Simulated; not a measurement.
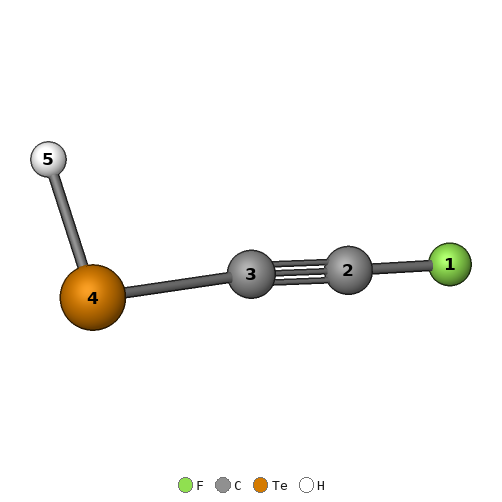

The geometry was computed by an optimisation with PBE-D4/def2-SVP. No frequency run is at hand to confirm it as a minimum.

List the bonds and their lengths.

| bond | length (Å) | order |
| --- | --- | --- |
| F1–C2 | 1.284 | single |
| C2–C3 | 1.225 | triple |
| C3–Te4 | 2.044 | single |
| Te4–H5 | 1.687 | single |

The calculation behind this (5 atoms in its input) took 8.5 s of wall time on 2 threads of Arm Neoverse V1. The host was shared, and the program was a development build.
